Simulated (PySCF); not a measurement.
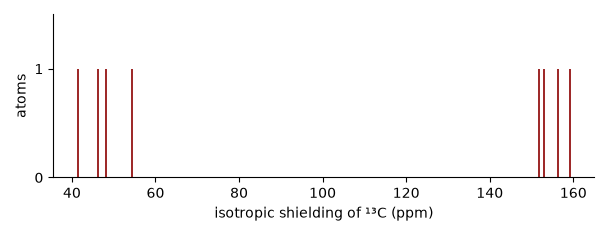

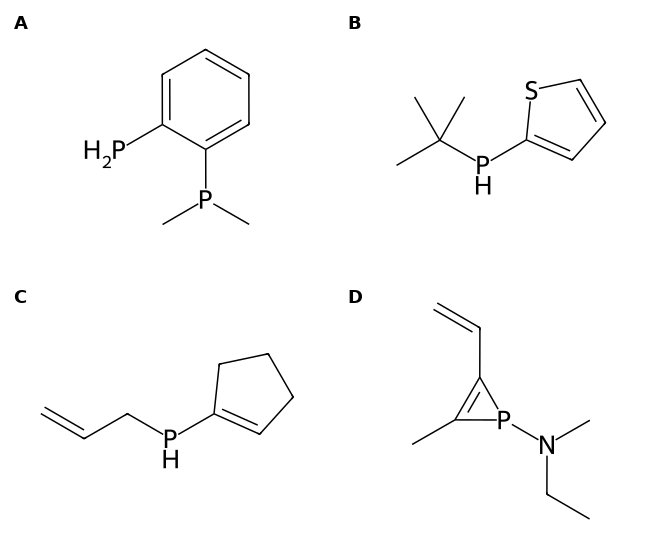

The sticks are computed shieldings of one of the molecules, for one fixed geometry (GFN2-xTB) with near-equal lines merged to their mean. Low shielding means a high chemical shift. Method: GIAO PBE0/pcSseg-1 NMR shielding, non-relativistic, gas phase (PySCF 2.14.0).

> Which molecule gives this pattern?

B, `CC(C)(C)Pc1cccs1`. Its 8 C atoms give lines at 41.4, 46.3, 48.1, 54.4, 151.9, 153.0, 156.3, 159.1 ppm.

The geometry is semi-empirical. Around P such bond lengths and angles can be off by a tenth of an ångström or more and by several degrees, and values that hang on the shape move with them.

Cost: 4 timed runs behind this (PBE0/pcSseg-1 NMR shielding; inputs of 22 to 24 atoms) took 45 to 71 s of wall time each, on one thread of Arm Neoverse V1. The hosts were shared with other jobs.
